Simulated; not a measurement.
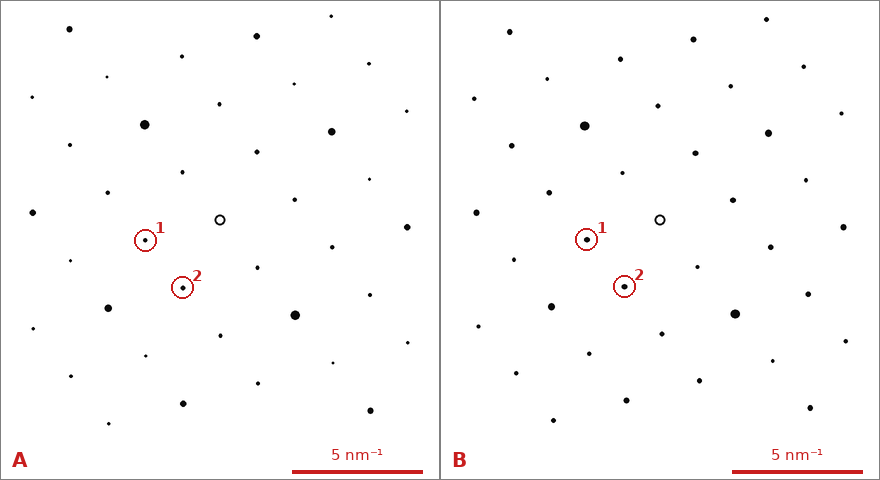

Kinematic electron diffraction patterns (200 kV, B = 0.5 Å², same scale) along [111] of the run's own cell, for the start and the end of one relaxation of CrIn2Te4 with DFT, PAW plane waves, pbesol+U. k mesh 4×4×4. The start is a generated model structure, and the relaxation ends in the nearest stationary point of its symmetry, not necessarily the ground state. Spot 1 is -1 0 1 and spot 2 is 0 -1 1 in both.

Start structure:

```
In Cr Te
1.0
     0.00000    6.04592    0.00000
     6.04592    0.00000    0.00000
     3.02296    3.02296   -6.04394
In Cr Te
2 1 4
Direct
  0.50000 0.50000 0.00000
  0.75000 0.25000 0.50000
  0.00000 0.00000 0.00000
  0.37500 0.37500 0.75000
  0.62500 0.12500 0.25000
  0.87500 0.87500 0.75000
  0.12500 0.62500 0.25000
```

Q: Which pattern belongs to the start structure, and which to the relaxed one?

A: A is the start: its cell gives d(1) = 3.353 Å, d(2) = 3.353 Å and an angle of 46.2°. B is the relaxed structure, with d(1) = 3.433 Å (+2.4 %), d(2) = 3.433 Å (+2.4 %) and 46.8°.

Q: Name reflections whose intensity changes strongly on relaxation.

A: 3 -2 -1 goes from 1.3 to 10 % of the strongest spot; 2 -1 -1 goes from 2.6 to 10 % of the strongest spot; 1 0 -1 goes from 4.6 to 12 % of the strongest spot.

Q: Summarise the relaxation behind the change.

A: The volume changed by +5.1 % to 33.18 Å³ an atom; with the mean shift removed, the atoms moved by up to 0.34 Å relative to the cell (Te most); the space group stayed I-4 (No. 82); the free energy fell by 200 meV an atom. Relaxed cell: a = 6.107 Å, b = 6.107 Å, c = 7.578 Å, α = 66.24°, β = 66.24°, γ = 90.00°.

The run behind this (7 atoms in its input) needed 3.5 min (wall time) on 2 threads of Arm Neoverse V1, with a peak memory of 0.83 GiB. Command: `dft run input.yaml --threads 2 --pin off --max-ram 4096MiB --backend cpu --events-out ev --progress --plain --runs-dir out`. The host was shared with other jobs. The program was a development build.
